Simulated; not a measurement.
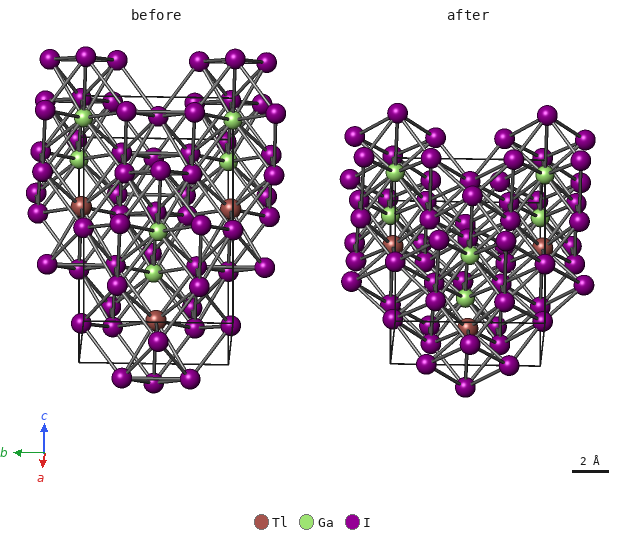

The structure of crystalline TlGaI₆ (built on the LaYMg6-38 type type) before (left) and after (right) a relaxation, at one scale.

The picture is a ball-and-stick view of the conventional cell (2 times the calculation's cell), seen from a free direction. Lengths and directions refer to the drawn axes.

Level of theory: DFT, PBEsol, plane waves, PAW. Settings: plane-wave cutoff 420 eV; k-point mesh 4 × 4 × 4; occupations fermi dirac; smearing width 0.03 eV; no spin polarisation; cell and atoms relaxed; force threshold 0.01 eV/Å; at most 120 steps.

### What changed between the two?

The run was cut off at its time limit before the relaxation converged, so the last structure is only a point on the way. After 8 geometry steps the energy has fallen by 328 meV per atom. Largest force component: 0.23 eV/Å at the start, 0.18 eV/Å at the end. Pressure: −3.21 GPa at the start and 0.77 GPa at the end. An I atom moves most relative to the cell: 0.60 Å along +c. Largest moves by element: I 0.60 Å, Ga 0.07 Å, Tl 0.07 Å. The drawn cell changes as follows: a 6.248 → 6.446 Å (+3.2 %), b 8.383 → 8.404 Å (+0.3 %), c 13.608 → 9.859 Å (−27.5 %); the volume changes by −25.1 %. Near-neighbour distances that change, for instance: Ga–I 3.985 → 3.122 Å, I–I 4.064 → 3.246 Å, I–I 3.831 → 4.642 Å, I–I 4.026 → 3.221 Å. The space group stays Amm2 (No. 38). Cost: 5.7 min on 4 threads of Intel(R) Xeon(R) Processor @ 2.50GHz (Skylake/Cascade Lake), on a shared host, peak memory 1.1 GiB.

Limits of the set-up: without a dispersion correction the spacing of layers or molecules that only dispersion holds together is unreliable.
